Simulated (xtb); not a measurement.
**doublet [CH6Cl2Si2]+: levels of theory compared**

Aim: a comparison of 3 runs (GFN2-xTB, GFN0-xTB, GFN1-xTB) of doublet [CH6Cl2Si2]+. 

Program for the calculation: xtb 6.7.1.

9 further runs of the same task are left out: 9 set aside as unsound or not needed.

## (1) The system as given

The species is [CH6Cl2Si2]+ (11 atoms), meant as a doublet with charge +1. As SMILES of the parent species, `C[Si]([SiH3])(Cl)Cl`. Geometry: relaxed at PBE0-D4/def2-TZVP. That shape belongs to the parent species and isn't relaxed for this state.

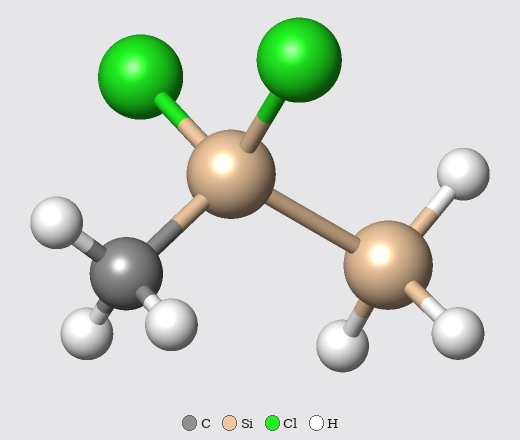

Viewed from a chosen angle; carbon grey, silicon light orange, chlorine green, hydrogen white.

## (2) Energy and forces at GFN2-xTB (run 1)

File in.coord:

```
$coord angs
    -1.7193000     0.2448000     0.3049000  C
    -0.0943000     0.4593000    -0.5619000  Si
     1.7029000    -0.7374000     0.3321000  Si
    -0.3207000    -0.1151000    -2.5281000  Cl
     0.4023000     2.4594000    -0.5354000  Cl
    -2.0231000    -0.8043000     0.2833000  H
    -1.6377000     0.5676000     1.3454000  H
    -2.4893000     0.8426000    -0.1879000  H
     1.9253000    -0.3204000     1.7423000  H
     2.9213000    -0.4610000    -0.4700000  H
     1.3979000    -2.1926000     0.2962000  H
$end
```

On the command line:

```console
$ xtb in.coord --gfn 2 --json --chrg 1 --uhf 1 --grad > run.log
```

The program printed:

```text
* xtb version 6.7.1
[...]
          :  # basis functions                  50          :
[...]
          :  # electrons                        31          :
[...]
          :  Hamiltonian                  GFN2-xTB          :
[...]
          :  net charge                          1          :
          :  unpaired electrons                  1          :
[...]
   *** convergence criteria satisfied after 16 iterations ***
[...]
         ::                     SUMMARY                     ::
         :::::::::::::::::::::::::::::::::::::::::::::::::::::
         :: total energy             -17.359482371463 Eh    ::
         :: gradient norm              0.074018908594 Eh/a0 ::
         :: HOMO-LUMO gap              4.144991415805 eV    ::
         ::.................................................::
         :: SCC energy               -17.464275603450 Eh    ::
         :: -> isotropic ES            0.124182204745 Eh    ::
         :: -> anisotropic ES         -0.015673340835 Eh    ::
         :: -> anisotropic XC         -0.006164354667 Eh    ::
         :: -> dispersion             -0.008114983534 Eh    ::
         :: repulsion energy           0.104793231988 Eh    ::
         :: add. restraining           0.000000000000 Eh    ::
         :: total charge               1.000000000976 e     ::
         :::::::::::::::::::::::::::::::::::::::::::::::::::::
[...]
        16        1.0000           -0.5620507             -15.2942 (HOMO)
        17                         -0.4097251             -11.1492 (LUMO)
[...]
     #   Z          covCN         q      C6AA      α(0)
     1   6 C        3.653    -0.208    24.989     7.178
     2  14 Si       3.419     0.520   104.639    20.051
     3  14 Si       3.668     0.486    97.711    18.943
     4  17 Cl       0.805    -0.088   101.794    15.434
     5  17 Cl       0.805    -0.088   101.797    15.434
     6   1 H        0.924     0.113     1.670     2.021
     7   1 H        0.924     0.113     1.670     2.021
     8   1 H        0.924     0.130     1.538     1.939
     9   1 H        0.911     0.006     2.953     2.688
    10   1 H        0.912     0.010     2.888     2.658
    11   1 H        0.911     0.006     2.953     2.688
[...]
     #   Z sym  total        # sym  WBO       # sym  WBO       # sym  WBO
 ---------------------------------------------------------------------------
     1   6 C    3.969 --     6 H    0.959     7 H    0.959     8 H    0.938
                             2 Si   0.925
     2  14 Si   3.958 --     4 Cl   1.203     5 Cl   1.203     1 C    0.925
                             3 Si   0.484
     3  14 Si   3.269 --     9 H    0.886    11 H    0.886    10 H    0.884
                             2 Si   0.484
     4  17 Cl   1.417 --     2 Si   1.203
     5  17 Cl   1.417 --     2 Si   1.203
     6   1 H    0.987 --     1 C    0.959
     7   1 H    0.987 --     1 C    0.959
     8   1 H    0.983 --     1 C    0.938
     9   1 H    0.999 --     3 Si   0.886
    10   1 H    0.999 --     3 Si   0.884
[...]
molecular dipole:
                 x           y           z       tot (Debye)
 q only:        0.840      -0.598       0.462
   full:        0.599       0.026      -0.256       1.657
molecular quadrupole (traceless):
[...]
          | TOTAL ENERGY              -17.359482371463 Eh   |
          | GRADIENT NORM               0.074018908594 Eh/α |
          | HOMO-LUMO GAP               4.144991415805 eV   |
           -------------------------------------------------
[...]
```

Standard error:

```text
normal termination of xtb
```

Wall time 0.037 s (1 thread of Intel Xeon Platinum 8488C (Sapphire Rapids), shared host).

## (3) Energy and forces at GFN0-xTB (run 2)

File .CHRG:

```
1
```

File .UHF:

```
1
```

File geom.xyz:

```xyz
11

C     -1.71930     0.24480     0.30490
Si    -0.09430     0.45930    -0.56190
Si     1.70290    -0.73740     0.33210
Cl    -0.32070    -0.11510    -2.52810
Cl     0.40230     2.45940    -0.53540
H     -2.02310    -0.80430     0.28330
H     -1.63770     0.56760     1.34540
H     -2.48930     0.84260    -0.18790
H      1.92530    -0.32040     1.74230
H      2.92130    -0.46100    -0.47000
H      1.39790    -2.19260     0.29620
```

On the command line:

```console
$ xtb geom.xyz --grad --gfn0 > out.txt 2> xtb.err
```

The program printed, cut to the lines that bear on the results:

```text
* xtb version 6.7.1
[...]
[WARNING] Please study the warnings concerning your input carefully
-1- prog_main_parseArguments: The use of '--gfn0' is discouraged, please use '--gfn 0' next time
########################################################################
[...]
          :  # basis functions                  56          :
[...]
          :  # electrons                        31          :
[...]
 Zeroth order Hamiltonian       ...        0 min,  0.000 sec (  9.199%)
[...]
         ::                     SUMMARY                     ::
         :::::::::::::::::::::::::::::::::::::::::::::::::::::
         :: total energy             -16.005207119503 Eh    ::
         :: gradient norm              0.041266145754 Eh/a0 ::
         :: HOMO-LUMO gap              3.614995818406 eV    ::
         ::.................................................::
         :: H0 energy                -17.395577453907 Eh    ::
         :: repulsion energy           0.127968514397 Eh    ::
         :: electrostat energy         1.265725256389 Eh    ::
         :: -> Gsolv                   0.000000000000 Eh    ::
         ::    -> Gsasa                0.000000000000 Eh    ::
         ::    -> Gshift               0.000000000000 Eh    ::
         :: dispersion energy         -0.003323436381 Eh    ::
         :: short-range corr.          0.000000000000 Eh    ::
         :: add. restraining           0.000000000000 Eh    ::
         :: total charge               1.000000000000 e     ::
         :::::::::::::::::::::::::::::::::::::::::::::::::::::
[...]
        16        1.0000           -0.3807451             -10.3606 (HOMO)
        17                         -0.2478964              -6.7456 (LUMO)
[...]
          | TOTAL ENERGY              -16.005207119503 Eh   |
          | GRADIENT NORM               0.041266145754 Eh/α |
          | HOMO-LUMO GAP               3.614995818406 eV   |
           -------------------------------------------------
[...]
```

Standard error:

```text
normal termination of xtb
```

Run time: 0.029 s. Hardware: 1 thread of Intel Xeon Platinum 8488C (Sapphire Rapids), shared host.

## (4) Energy and gradient at GFN1-xTB (run 3)

File coord:

```
$coord
     -3.249006126069      0.462604955308      0.576177495398  c
     -0.178201173552      0.867951209041     -1.061837109427  si
      3.218014617625     -1.393484044299      0.627578045988  si
     -0.606035168167     -0.217507476944     -4.777416615666  cl
      0.760236819937      4.647592430905     -1.011759367125  cl
     -3.823104922730     -1.519906722037      0.535359411106  h
     -3.094804474300      1.072608548338      2.542437528072  h
     -4.704095242031      1.592283232610     -0.355079538817  h
      3.638289707742     -0.605468250330      3.292469826935  h
      5.520456927869     -0.871163743452     -0.888171278574  h
      2.641648149614     -4.143413500854      0.559736878114  h
$end
```

On the command line:

```console
$ xtb coord -c 1 --uhf 1 --gfn 1 --grad > out.txt
```

The program printed:

```text
* xtb version 6.7.1
[...]
          :  # basis functions                  56          :
[...]
          :  # electrons                        31          :
[...]
          :  Hamiltonian                  GFN1-xTB          :
[...]
          :  net charge                          1          :
          :  unpaired electrons                  1          :
[...]
   *** convergence criteria satisfied after 11 iterations ***
[...]
         ::                     SUMMARY                     ::
         :::::::::::::::::::::::::::::::::::::::::::::::::::::
         :: total energy             -17.202637787131 Eh    ::
         :: gradient norm              0.075440313506 Eh/a0 ::
         :: HOMO-LUMO gap              4.327283992772 eV    ::
         ::.................................................::
         :: SCC energy               -17.314133359340 Eh    ::
         :: -> electrostatic           0.086497432135 Eh    ::
         :: repulsion energy           0.116908351044 Eh    ::
         :: dispersion energy         -0.005412778835 Eh    ::
         :: halogen bond corr.         0.000000000000 Eh    ::
         :: add. restraining           0.000000000000 Eh    ::
         :: total charge               1.000000000027 e     ::
         :::::::::::::::::::::::::::::::::::::::::::::::::::::
[...]
        16        1.0000           -0.5740512             -15.6207 (HOMO)
        17                         -0.4150264             -11.2934 (LUMO)
[...]
     #   Z sym  total        # sym  WBO       # sym  WBO       # sym  WBO
 ---------------------------------------------------------------------------
     1   6 c    3.970 --     2 si   0.981     6 h    0.932     7 h    0.932
                             8 h    0.912
     2  14 si   4.745 --     4 cl   1.420     5 cl   1.420     1 c    0.981
                             3 si   0.659
     3  14 si   3.579 --     9 h    0.882    11 h    0.882    10 h    0.882
                             2 si   0.659
     4  17 cl   1.634 --     2 si   1.420
     5  17 cl   1.634 --     2 si   1.420
     6   1 h    0.993 --     1 c    0.932
     7   1 h    0.993 --     1 c    0.932
     8   1 h    0.990 --     1 c    0.912
     9   1 h    0.991 --     3 si   0.882
    10   1 h    0.991 --     3 si   0.882
[...]
          | TOTAL ENERGY              -17.202637787131 Eh   |
          | GRADIENT NORM               0.075440313506 Eh/α |
          | HOMO-LUMO GAP               4.327283992772 eV   |
           -------------------------------------------------
[...]
```

Standard error:

```text
normal termination of xtb
```

Run time: 0.042 s. Hardware: 1 thread of Intel Xeon Platinum 8488C (Sapphire Rapids), shared host.

## (5) Overview of the runs

```
run     level  energy (Eh)  HOMO energy (eV)  LUMO energy (eV)  dispersion energy (kJ/mol)  wall time
  1  GFN2-xTB   -17.359482            -15.29            -11.15                      -21.31    0.037 s
  2  GFN0-xTB   -16.005207            -10.36             -6.75                       -8.73    0.029 s
  3  GFN1-xTB   -17.202638            -15.62            -11.29                      -14.21    0.042 s
```

## (6) What came out

| quantity | value |
| --- | --- |
| run 3: total energy | -17.20264 Eh |
| run 3: HOMO energy (partly filled) | -15.62 eV |
| run 3: LUMO energy | -11.29 eV |
| run 3: dispersion energy | -14.21 kJ/mol |
| run 3: largest force on an atom | 3.130 eV/Å |

What this shows: Force-field and semi-empirical energies have zeros of their own, so their totals don't compare. All runs together took 0.11 s, the longest 0.042 s.
